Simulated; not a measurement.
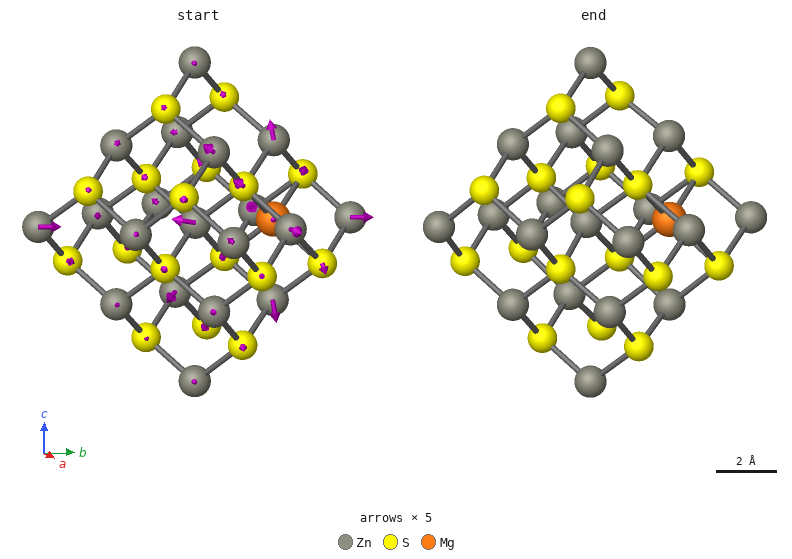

The structure of a defect cell of composition Zn₃₂S₃₂Mg before (left) and after (right) a relaxation, at one scale. The purple arrows give the displacements, magnified 5 times.

A ball-and-stick model of the atoms within 5.8 Å of the atom that moves most (axes of the cell of the calculation (origin shifted)), seen slightly off an axis.

The atoms of the start lie slightly off their symmetric places, so part of the fall in energy undoes that.

The calculation used an electronic-structure code, DFT, PBEsol, PAW, plane waves. Set-up: plane-wave cutoff 420 eV; k-point mesh 1 × 1 × 1; mesh shifted by (0.25, 0.25, 0.25); collinear spin; atoms relaxed in a fixed cell; force threshold 0.03 eV/Å; at most 80 steps.

> Describe what moved and what it gained.

The largest move is that of a Zn atom, 0.17 Å roughly along [0 −3 1]. Largest moves by element: Zn 0.17 Å, S 0.11 Å, Mg 0.03 Å. The cell stays as it was. Among the contacts that change: S–Zn 2.272 → 2.442 Å, S–Zn 2.296 → 2.443 Å, S–Zn 2.319 → 2.443 Å, S–Zn 2.344 → 2.448 Å. Bond angles that change, for instance: S–Zn–S 109.7° → 115.9°, S–Zn–S 108.8° → 114.9°, S–Zn–S 110.5° → 106.4°. After 6 geometry steps the energy has fallen by 1.131 eV per cell of the calculation. The largest force component goes from 1.4 to 0.019 eV/Å. The program noted that the starting moments weren't kept. Cost: 7.5 s on 1 × NVIDIA GB200 with 8 threads of Arm Neoverse-V2, peak memory 2 GiB.
